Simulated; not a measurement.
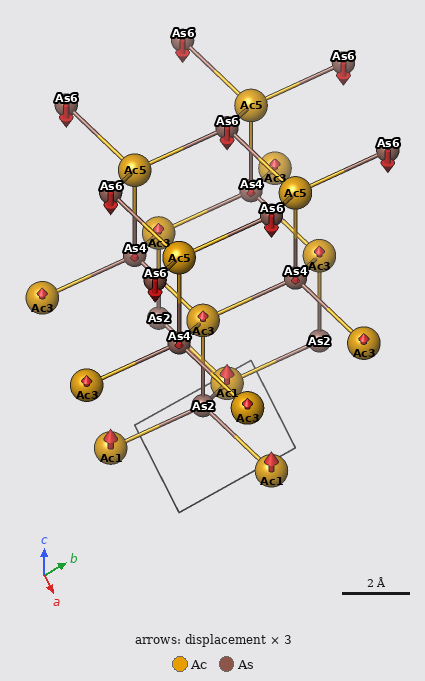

This is a relaxation of a slab of composition AcAs (cut from the F-43m phase). The starting structure is drawn; red arrows show the displacements, magnified 3 times.

A ball-and-stick model of the cell of the calculation, outlined in the plane, without the vacuum, seen from a free direction.

The slab is the (1 1 1) face of AcAs.

All numbers below come from DFT PBE, scalar-relativistic, plane waves, PAW.

Input
```yaml
crystal:
  lattice:
    - [4.986395793, 0.0, 0.0]
    - [-2.4931978965, 4.31834543, 0.0]
    - [0.0, 0.0, 24.1605940113]
  atoms:
    - { symbol: Ac, position: [0.3333333333, 0.6666666667, 0.3104228313] }
    - { symbol: As, position: [0.6666666667, 0.3333333333, 0.352551091] }
    - { symbol: Ac, position: [0.6666666667, 0.3333333333, 0.4789358701] }
    - { symbol: As, position: [0.0, 0.0, 0.5210641299] }
    - { symbol: Ac, position: [0.0, 0.0, 0.647448909] }
    - { symbol: As, position: [0.3333333333, 0.6666666667, 0.6895771687] }
basis:
  ecutwfc: 600
  ecutrho_ratio: 5
kpoints:
  mp_grid: { grid: [6, 6, 1] }
hamiltonian:
  xc: pbe
scf:
  occupations: { method: gaussian, width: 0.05 }
output:
  forces: true
  eigenvalues: true
  write_density: true
  write_potential: true
  elf: true
  volumetric_format: npy
relax:
  adjacent_minimum: "off"
  f_tol: 0.02
  max_steps: 60
efield:
  axis: 3
  dipole_correction: true
  ramp_width: 0.04
```

Launched with:
```bash
dft run input.yaml --threads 2 --pin off --max-ram 4096MiB --backend cpu --events-out ev --progress --plain --runs-dir out
```

**Describe the change and its energy.**

The atom that moves furthest relative to the structure's centre is As6 (0.27 Å along the normal (−c)). By element the largest moves are As 0.27 Å, Ac 0.23 Å. The lattice vectors keep their values. Near-neighbour distances that change, for instance: As2–Ac3 3.054 → 3.182 Å, As4–Ac5 3.054 → 3.136 Å, Ac5–As6 3.054 → 2.973 Å, Ac1–As2 3.054 → 2.982 Å. Among the angles between lasting bonds that change: As4–Ac5–As6 109.5° → 104.4°, As6–Ac5–As6 109.5° → 114.0°, Ac5–As6–Ac5 109.5° → 114.0°. Over 2 accepted moves (3 points after the start) the energy falls by 0.141 eV per cell of the calculation. Largest force component: 0.68 eV/Å at the start, 0.013 eV/Å at the end. 1 step only repeated the SCF at the same geometry. Cost: 2.4 min on 2 threads of Arm Neoverse V1, on a shared host, peak memory 1.9 GiB.
